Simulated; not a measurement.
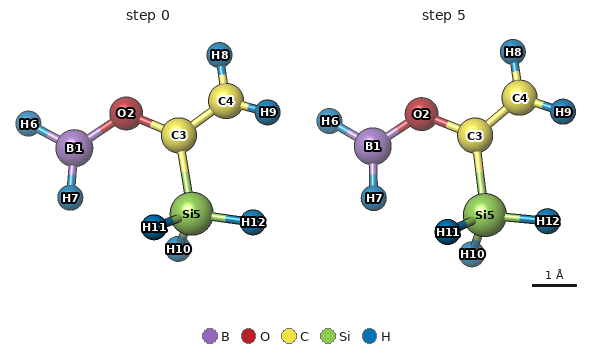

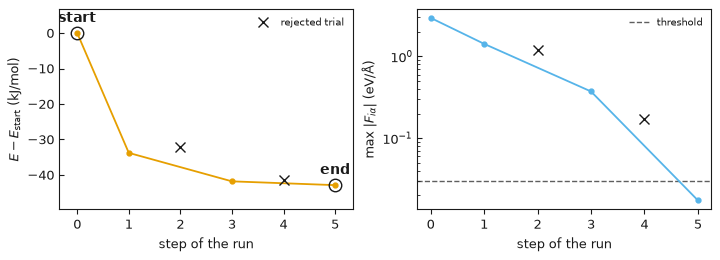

First and last geometry of a relaxation of C$_{2}$H$_{7}$BOSi (coarse preliminary run), with the history of the run. A ball-and-stick model, seen from a free direction.

The start comes from a force field.

Method: RKS PBE-D4/def2-SVP.

Input file:
```yaml
crystal:
  periodic: [false, false, false]
  atoms:
    - {symbol: B, position_ang: [-0.859300, 1.883900, -0.584000]}
    - {symbol: O, position_ang: [-0.684300, 1.073200, 0.606500]}
    - {symbol: C, position_ang: [-0.067700, -0.168200, 0.607600]}
    - {symbol: C, position_ang: [0.159100, -0.792000, 1.781400]}
    - {symbol: Si, position_ang: [0.662600, -0.984900, -0.925800]}
    - {symbol: H, position_ang: [-1.466800, 2.978100, -0.479000]}
    - {symbol: H, position_ang: [-0.516000, 1.600600, -1.665200]}
    - {symbol: H, position_ang: [-0.270500, -0.341100, 2.683300]}
    - {symbol: H, position_ang: [0.577600, -1.749600, 1.898100]}
    - {symbol: H, position_ang: [1.682400, -0.098400, -1.477500]}
    - {symbol: H, position_ang: [-0.432200, -1.193100, -1.858100]}
    - {symbol: H, position_ang: [1.292200, -2.263700, -0.553400]}
basis:
  gaussian: {orbitals: def2-SVP}
hamiltonian: {xc: pbe, dispersion: d4}
relax: {f_tol: 0.03, max_steps: 200}
```

Command:
```bash
dft run in.yaml --threads 4 --pin off --events-out ev --progress --plain --max-ram 10444MiB
```

### What do the curves and the structures tell?

It converged. The energy falls by 42.9 kJ/mol in 3 accepted moves (5 points after the start). Largest force component: 3 eV/Å at the start, 0.017 eV/Å at the end. The line search rejected the trial steps at points 2, 4 of the run, counted from 0. H7 moves most after the best rigid fit: 0.18 Å. Largest moves by element: H 0.18 Å, C 0.10 Å, B 0.07 Å, Si 0.07 Å, O 0.02 Å. Near-neighbour distances that change, for instance: B1–O2 1.451 → 1.358 Å, B1–H7 1.169 → 1.221 Å, Si5–H11 1.453 → 1.503 Å, C4–H9 1.052 → 1.098 Å. Among the angles between lasting bonds that change: H6–B1–H7 115.5° → 123.2°, O2–B1–H7 126.0° → 120.3°, C4–C3–Si5 116.3° → 121.9°.

```
step  E − E(0), kJ/mol  largest force component, eV/Å      note
   0              0.00                         2.9648          
   1            -33.78                         1.4276          
   2            -32.20                         1.1894  rejected
   3            -41.80                         0.3737          
   4            -41.53                         0.1701  rejected
   5            -42.87                         0.0174
```

Cost: the run behind this (12 atoms in its input) needed 8 s on 4 threads of AMD EPYC 7B13. The host was shared with other jobs. The program was a development build.
